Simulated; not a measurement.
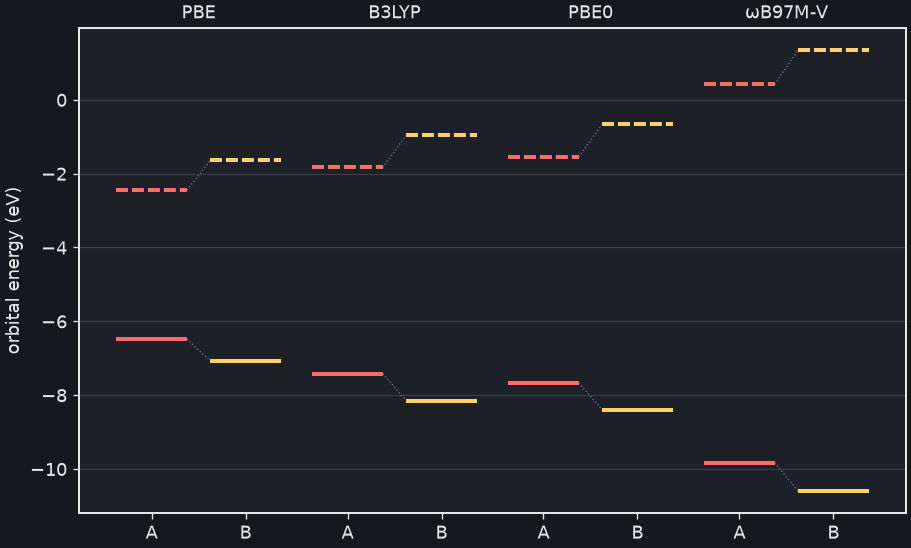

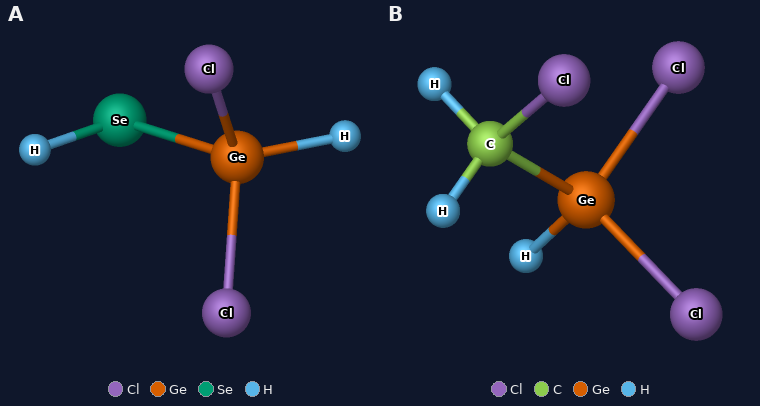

One change: A, GeH₂SeCl₂ (SMILES [Cl][GeH]([Cl])[SeH]), becomes B, CH₃Cl₃Ge (SMILES Cl[CH2][GeH]([Cl])[Cl]). SeH on Ge is replaced by CH₂Cl (bound through C). HOMO (solid) and LUMO (dashed) computed in def2-TZVPP at PBE0-D4/def2-TZVP geometries, both minima by their frequencies, gas phase. Empty levels above zero depend strongly on the basis.

### What does the change do to HOMO and LUMO?

PBE: the HOMO falls by 0.59 eV, the LUMO rises by 0.80 eV, and the separation goes from 4.04 to 5.43 eV. B3LYP: the HOMO falls by 0.74 eV, the LUMO rises by 0.88 eV, and the separation goes from 5.58 to 7.20 eV. PBE0: the HOMO falls by 0.72 eV, the LUMO rises by 0.88 eV, and the separation goes from 6.13 to 7.73 eV. ωB97M-V: the HOMO falls by 0.76 eV, the LUMO rises by 0.93 eV, and the separation goes from 10.25 to 11.95 eV.

### Do the functionals agree on the effect?

They agree on the direction for both levels; the HOMO shift lies between −0.76 and −0.59 eV and the LUMO shift between 0.80 and 0.93 eV, while the separations themselves differ by up to 6.5 eV between functionals.

Known limits of this run: one conformer of each flexible molecule.
